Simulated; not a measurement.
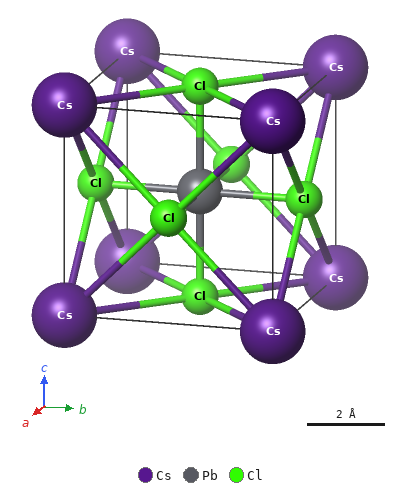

Fig. 1: The input geometry (ball-and-stick view of the cell of the calculation, seen slightly off an axis).

Single-point calculation of CsPbCl₃

System: CsPbCl₃ (Pm-3m, 5 atoms in the cell).
Method: independent-particle optics of r2SCAN bands, plane waves, PAW, no spin polarisation.

The structure was built on a prototype by a generator; it need not be a known phase. The geometry comes from this level: r2SCAN.

## Input file
```yaml
crystal:
  lattice:
    - [5.6770717657, 0.0, 0.0]
    - [0.0, 5.6770717657, 0.0]
    - [0.0, 0.0, 5.6770717657]
  atoms:
    - { symbol: Cs, position: [0.0, 0.0, 0.0] }
    - { symbol: Pb, position: [0.5, 0.5, 0.5] }
    - { symbol: Cl, position: [0.5, 0.5, 0.0] }
    - { symbol: Cl, position: [0.5, 0.0, 0.5] }
    - { symbol: Cl, position: [0.0, 0.5, 0.5] }
kpoints:
  mp_grid: { grid: [4, 4, 4] }
hamiltonian:
  xc: r2scan
scf:
  occupations: { method: fixed }
output:
  optics: { e_range: [0, 14], de: 0.05, sigma: 0.1, bands: auto }
  write_density: true
  write_potential: true
  elf: true
  volumetric_format: npy
```

Command:
```bash
dft run input.yaml --threads 4 --pin off --max-ram 5529MiB --backend cpu --events-out ev --progress --plain --runs-dir out
```

## Output
```
Engine: dft, aarch64-unknown-linux-gnu
Pseudopotentials: kind: paw
Pseudopotential: Cs, paw, valence charge 9, recommended cutoff 500 eV (meta_gga), Cs.paw
Pseudopotential: Pb, paw, valence charge 14, recommended cutoff 500 eV (meta_gga), Pb.paw
Pseudopotential: Cl, paw, valence charge 7, recommended cutoff 500 eV (meta_gga), Cl.paw
Functional definition: r2SCAN
  parameter k0 = 0.174
  parameter k1 = 0.065
  parameter a1 = 4.9479
  exchange = r2scan_x(k0 = k0, k1 = k1, a1 = a1)
  correlation = r2scan_c
Crystal: 5 atoms, lattice volume = 182.967 Å³
Basis set: ecut = 500 eV, 4697 PW (Γ), exchange–correlation on 180×180×180 points (64 copies of the dense FFT grid, shifted against one another)
Bands: 27, of which v1, the nominal top of the filled ones, is band 22 counted from 1 (21 counted from 0)
Symmetry: 48 space group operations
Space group: Pm-3m (ITA 221), of the structure as read, at distance tolerance 5.7e-5 Å
k-points: 10 of 64
Non-local potential: Cs, projectors of the file, l = 0: 3, l = 1: 2, l = 2: 2, l = 3: 2
Non-local potential: Pb, projectors of the file, l = 0: 2, l = 1: 2, l = 2: 2, l = 3: 2
Non-local potential: Cl, projectors of the file, l = 0: 2, l = 1: 2, l = 2: 2
PAW form: soft (Blöchl's): semilocal exchange-correlation on the pseudo side does not see the compensation charge
PAW frozen core: Cs, regenerated for the run's functional (the file was generated under x = pbe(κ = 0.804, μ = 0.2195149727645171), c = pbe(β = 0.06672455060314922))
PAW frozen core: Pb, regenerated for the run's functional (the file was generated under x = pbe(κ = 0.804, μ = 0.2195149727645171), c = pbe(β = 0.06672455060314922))
PAW frozen core: Cl, regenerated for the run's functional (the file was generated under x = pbe(κ = 0.804, μ = 0.2195149727645171), c = pbe(β = 0.06672455060314922))
PAW one-centre angular grid: Cs, 302 points (default); XC on 160 Gauss nodes
PAW one-centre angular grid: Pb, 590 points (default); XC on 160 Gauss nodes
PAW one-centre angular grid: Cl, 302 points (default); XC on 160 Gauss nodes
Initial density: superposition of atomic densities (neutral atoms: chi_scale 0, normalization atom), corrected by the library's trained network
Initial wavefunctions: pseudopotential atomic-orbital guess
Functional: x = r2scan, c = r2scan; τ floored in thin density (d = 2e-4 eV/Å³)
SCF iter   1: F=—  HF=-20866.130004 eV  |F-HF|=—  |Δ(HF+E_count)|=         —  Δρ=4.45e-3  dr2=2.37e-2  dr2_τ=5.83e-3  ethr=1.77e-3  ⟨swp⟩=4.8  Hψ=1129  notcnv=0  defer=24
preconditioner: auto → Resta (q_TF=auto, 2.151 Å⁻¹)  ε∞=2.6  [insulator: Δε(μ)=2.428 eV  Ē_g=13.963 eV  n_scr=26 (ndim 8)  ℏωp=17.8 eV  f_vac=0.073  ε∞_Penn≈2.6]
SCF iter   2: F=—  HF=-20866.153444 eV  |F-HF|=—  |Δ(HF+E_count)|=   2.34e-2  Δρ=2.02e-3  dr2=5.52e-3  dr2_τ=2.30e-4  ethr=5.39e-5  ⟨swp⟩=3.0  Hψ=619  notcnv=0  defer=28
SCF iter   3: F=—  HF=-20866.152786 eV  |F-HF|=—  |Δ(HF+E_count)|=   6.57e-4  Δρ=5.27e-4  dr2=3.76e-4  dr2_τ=5.54e-5  ethr=1.25e-5  ⟨swp⟩=2.4  Hψ=462  notcnv=0  defer=28
SCF iter   4: F=—  HF=-20866.152811 eV  |F-HF|=—  |Δ(HF+E_count)|=   2.44e-5  Δρ=8.01e-5  dr2=1.27e-5  dr2_τ=1.70e-6  ethr=8.54e-7  ⟨swp⟩=2.2  Hψ=461  notcnv=0  defer=28
SCF iter   5: F=—  HF=-20866.152819 eV  |F-HF|=—  |Δ(HF+E_count)|=   8.20e-6  Δρ=2.14e-5  dr2=7.37e-7  dr2_τ=6.25e-8  ethr=2.89e-8  ⟨swp⟩=2.3  Hψ=447  notcnv=0  defer=21
SCF iter   6: F=—  HF=-20866.152774 eV  |F-HF|=—  |Δ(HF+E_count)|=   4.53e-5  Δρ=3.37e-6  dr2=3.32e-8  dr2_τ=1.58e-9  ethr=1.68e-9  ⟨swp⟩=2.1  Hψ=483  notcnv=0  defer=17
SCF iter   7: F=—  HF=-20866.152774 eV  |F-HF|=—  |Δ(HF+E_count)|=   9.66e-9  Δρ=7.48e-7  dr2=2.32e-9  dr2_τ=8.25e-11  ethr=7.54e-11  ⟨swp⟩=2.0  Hψ=469  notcnv=0  defer=17
SCF iter   8: F=—  HF=-20866.152774 eV  |F-HF|=—  |Δ(HF+E_count)|=  9.13e-10  Δρ=1.44e-7  dr2=5.24e-11  dr2_τ=5.59e-12  ethr=5.27e-12  ⟨swp⟩=2.0  Hψ=466  notcnv=0  defer=17
SCF iter   9: F=-20866.152774 eV  HF=-20866.152774 eV  |F-HF|=0.00e0  |Δ(HF+E_count)|=  9.09e-11  Δρ=2.59e-8  dr2=1.84e-12  dr2_τ=7.77e-14  ethr=1.00e-12  ⟨swp⟩=11.7  Hψ=1336  notcnv=0
SCF 1 converged in 9 iterations: F = -20866.152774 eV  dr2 = 1.84e-12
  greatest PAW one-centre occupation: 0.982 electrons in one spin orbital (limit 2), on the Pb atom at site 1 (counted from 0), in its partial waves of l = 2
NSCF: frozen V_eff on 10 k-points
Optics k sum: 0 of 10 k-points
Optics k sum: 1 of 10 k-points
Optics k sum: 2 of 10 k-points
Optics k sum: 3 of 10 k-points
Optics k sum: 4 of 10 k-points
Optics k sum: 5 of 10 k-points
Optics k sum: 6 of 10 k-points
Optics k sum: 7 of 10 k-points
Optics k sum: 8 of 10 k-points
Optics k sum: 9 of 10 k-points
Optics k sum: 10 of 10 k-points
Optics k sum: 0 of 10 k-points
Optics k sum: 1 of 10 k-points
Optics k sum: 2 of 10 k-points
Optics k sum: 3 of 10 k-points
Optics k sum: 4 of 10 k-points
Optics k sum: 5 of 10 k-points
Optics k sum: 6 of 10 k-points
Optics k sum: 7 of 10 k-points
Optics k sum: 8 of 10 k-points
Optics k sum: 9 of 10 k-points
Optics k sum: 10 of 10 k-points
output.optics: what the bands over the 113 summed would add to eps1, eps2 and the energy-loss function is held between a lower and an upper bound (7 Lanczos steps). eps1, eps2 and their loss function (loss_summed_bands) are given on every row as the summed bands alone make them. Along an axis, on a row where the two bounds hold the loss function to about 1 % of the greater of itself and 0.5 % of |1/eps|, its cell (loss_completed) is given, with the completed eps1 and eps2 that it is formed of (a cell that is left empty reads nan in the table and null in the record). The two bounds hold it so along every axis on all 281 rows up to 14.000 eV. Under auto the run first worked up to 23.672 eV and, since the loss function's greatest value, with its upper flank down to half of it, did not stand under that energy, then up to 24.350 eV. The run works to bound the rows up to 24.350 eV and no higher ones: a peak of the loss function over that energy may be left empty with no warning. To have the run work for it, set output.optics.bands.spectra_wanted_up_to to a higher energy. perfect_screening_sum, loss_f_sum_n_eff and, beside carriers, perfect_screening_limit are those of loss_summed_bands: over the bounded function the two sums would run over rows that are not all bounded, and lack what the bands left out lay past the top of the energy grid. Bounded is said of the bands left out alone, which are those that the basis at basis.ecutwfc holds: it says nothing of that cutoff, of the k-point mesh, of what the sum inside its cells errs by (eps2_relative_error), of the factors of all_electron_strengths, nor of how far the SCF is converged. The bands left out are taken at the k-points, and what their mean over the points' cells stands off that by is in neither bound: the run's estimate of it, which the test of a row counts in, is 0.01 % of |eps| at the most among the values given; where the mean stood off by over 0.5 % the points' spread read 0.1 to 3 times that
SCF converged after 9 iterations
Free energy (F): -20866.152774 eV
Harris-Foulkes:  -20866.152774 eV  (|F-HF|=0.00e0)
Internal energy: -20866.152774 eV  (E = F + TS)
E sigma→0 (E₀):  -20866.152774 eV
Fermi energy:    3.329191 eV
--- Per-component energies (eV) ---
  E_band       = -274.797429
  E_kinetic    = 910.007200
  E_local      = -2711.596082  (includes V_loc(G=0)·N_el)
  E_nonlocal   = 465.012037
  E_hartree    = 1026.806211
  E_xc         = -684.613641
  E_vxc        = -689.035362  (∫ρ·V_xc dr)
  E_paw        = -17522.392671  (= ΣΔE_a)
  E_vpaw       = -341.883513  (= ΣTr[D̂ρ^β])
  E_aug_tail   = 0.000122  (compensation charges beyond the density's cutoff)
  E_vtau       = 39.085756  (kinetic-family band-sum trace: ∫τ·v_τ [+ j·A + Jᵃ·Aᵃ] dr)
  E_ewald      = -2349.982112
  E_core_change = 0.606161  (= ΣΔE_core)
  E_smearing   = -0.000000  (= −TS)
  E_closure    = -0.000000  (closes the sum)
  Σ components = -20866.152774   (vs F -20866.152774, Δ=0.00e0)
--- Band table (eV; the first three rows and the last of 10) ---
  k-point 0: bands = ["-18.4768", "-13.9503", "-13.9503", "-13.7405", "-13.7405", "-13.7405", "-12.2098", "-11.4220", "-11.4220", "-4.9152", "-4.9152", "-4.9152", "-3.2201", "-1.1619", "-1.1619", "-1.1619", "0.7919", "0.7919", "0.7919", "0.8860", "0.8860", "0.8860", "7.3282", "8.2241", "8.2241", "9.1970", "9.1970"]
  k-point 1: bands = ["-18.4759", "-13.9502", "-13.9026", "-13.7411", "-13.7411", "-13.7404", "-12.1397", "-11.5729", "-11.4211", "-4.9094", "-4.9065", "-4.9065", "-3.8021", "-1.1236", "-1.1236", "-0.1536", "0.7406", "0.7453", "0.7453", "0.8370", "0.8370", "0.9833", "7.7835", "8.4739", "8.6182", "8.7050", "9.2029"]
  k-point 2: bands = ["-18.4749", "-13.9501", "-13.8529", "-13.7417", "-13.7417", "-13.7404", "-11.9672", "-11.8285", "-11.4202", "-4.9036", "-4.8977", "-4.8977", "-4.1610", "-1.0832", "-1.0832", "0.2777", "0.6910", "0.6953", "0.6953", "0.7904", "0.7904", "1.6846", "6.8205", "8.6444", "9.1087", "9.1285", "9.1285"]
  k-point 9: bands = ["-18.4720", "-13.7887", "-13.7887", "-13.7430", "-13.7430", "-13.7430", "-11.8260", "-11.8260", "-11.8260", "-5.5609", "-4.9618", "-4.9618", "-4.9618", "0.2341", "0.2341", "0.2341", "0.6409", "0.6409", "1.2003", "1.2003", "1.2003", "3.3292", "5.7930", "5.7930", "5.7930", "9.1865", "9.5519"]
```

## File rho_z.tsv
```
# z_ang	rho[e/angstrom^3]
# format = dft-planar-average/11
# lattice	5.677071766	0.000000000	0.000000000
# lattice	0.000000000	5.677071766	0.000000000
# lattice	0.000000000	0.000000000	5.677071766
# sites	5
# site	55	0.000000000	0.000000000	0.000000000
# site	82	2.838535883	2.838535883	2.838535883
# site	17	2.838535883	2.838535883	0.000000000
# site	17	2.838535883	0.000000000	2.838535883
# site	17	0.000000000	2.838535883	2.838535883
0.000000	2.838906e-1
0.126157	2.839532e-1
0.252314	2.811485e-1
0.378471	2.689732e-1
0.504629	2.430481e-1
0.630786	2.053279e-1
0.756943	1.630584e-1
0.883100	1.236770e-1
1.009257	9.172874e-2
1.135414	6.910298e-2
1.261572	5.583753e-2
1.387729	5.131167e-2
1.513886	5.529092e-2
1.640043	6.855279e-2
1.766200	9.304685e-2
1.892357	1.319710e-1
2.018514	1.895544e-1
2.144672	2.687338e-1
2.270829	3.652198e-1
2.396986	4.644756e-1
2.523143	5.491133e-1
2.649300	6.080630e-1
2.775457	6.376730e-1
2.901614	6.376730e-1
3.027772	6.080630e-1
3.153929	5.491133e-1
3.280086	4.644756e-1
3.406243	3.652198e-1
3.532400	2.687338e-1
3.658557	1.895544e-1
3.784715	1.319710e-1
3.910872	9.304685e-2
4.037029	6.855279e-2
4.163186	5.529092e-2
4.289343	5.131167e-2
4.415500	5.583753e-2
4.541657	6.910298e-2
4.667815	9.172874e-2
4.793972	1.236770e-1
4.920129	1.630584e-1
5.046286	2.053279e-1
5.172443	2.430481e-1
5.298600	2.689732e-1
5.424757	2.811485e-1
5.550915	2.839532e-1
```

## Key numbers

| quantity | value |
| --- | --- |
| outcome | converged |
| space group (tolerance 0.01 Å) | Pm-3m (221) |
| electrons treated | 44 |
| free energy | −20866.1528 eV |
| Fermi energy | 3.329 eV |
| gap on the k-point mesh | 2.46 eV |
| hardware | 4 threads of Arm Neoverse V1, 24 GiB of memory available, shared host |
| wall time | 44 s (CPU time 2.8 min) |
| peak memory | 1.7 GiB |

Spin–orbit coupling is left out, which matters for Pb.
